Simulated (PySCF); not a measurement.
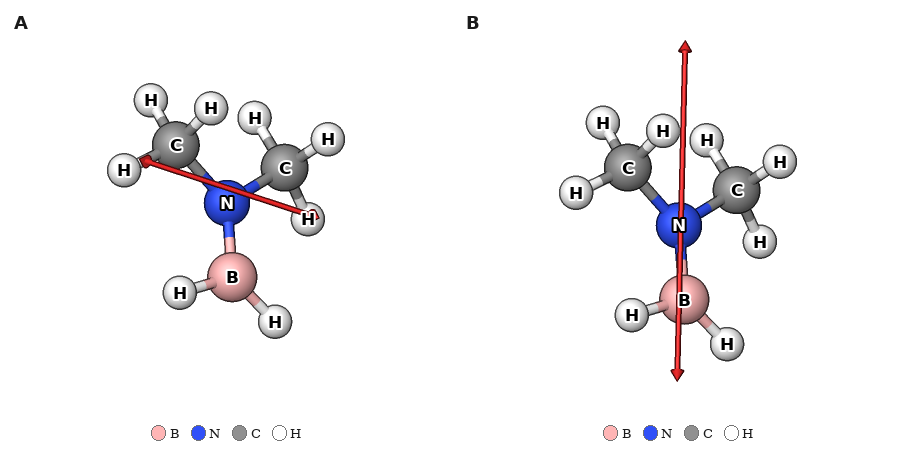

The double arrows show the directions of two transition dipoles from the ground state (lengths mean nothing). Geometry: a distorted geometry made from a computed GFN2-xTB structure, not a minimum. Method: TDDFT ωB97X-D/def2-SVPD, vertical, gas phase, core orbitals frozen in the response (PySCF 2.14.0).

One belongs to singlet state 1 and one to singlet state 4. Which is which?

Answer. A: state 4, 8.27 eV (150 nm), oscillator strength 0.038, mainly HOMO → LUMO+2 (weight 0.63).
B: state 1, 6.60 eV (188 nm), oscillator strength 0.18, mainly HOMO → LUMO (weight 0.96).

Cost: the TDDFT wB97X-D/def2-SVPD run behind this (12 atoms in its input) took 8 s on one thread (processor not recorded).
